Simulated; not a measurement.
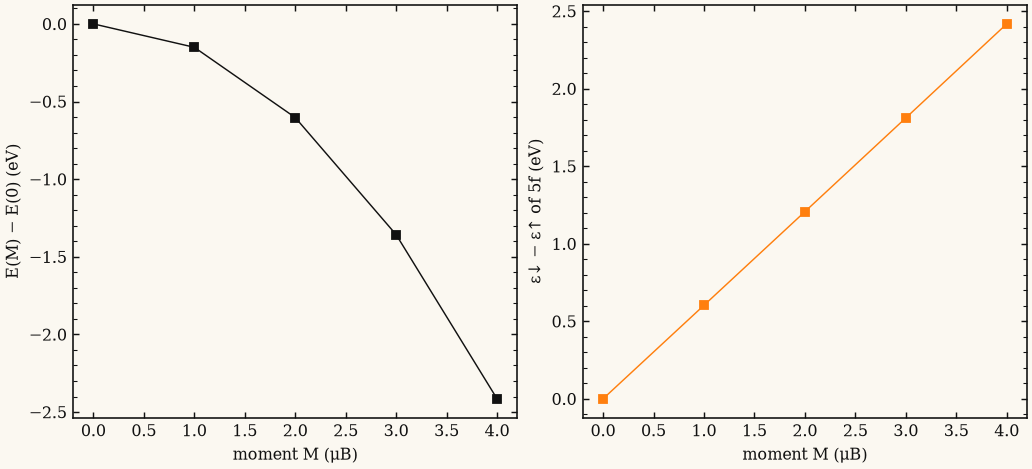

For Es³⁺ in [Rn] 5f10, the spin moment of the 5f shell is fixed at a series of values. Level of theory: scalar-relativistic Kohn-Sham, PBE, spin-polarised, spherical densities, finite nucleus. Computed with the in-house radial solver. The plot shows the energy and the exchange splitting.

Q: What is the spin-polarisation energy, and which exchange integral follows?

A: The energy falls with the moment, to −2.41 eV at M = 4 μB, the largest moment run, in line with Hund's first rule (at fractional spins the functional's fractional-spin error adds to the fall). A fit E = −I M²/4 gives an exchange integral I of about 0.60 eV, and the exchange splitting grows nearly in proportion to M, to 2.42 eV (0.60 eV per μB).

Timing: 5 timed runs behind this took 0.37 to 0.56 s of wall time each (median 0.4 s), on one thread (processor not recorded).
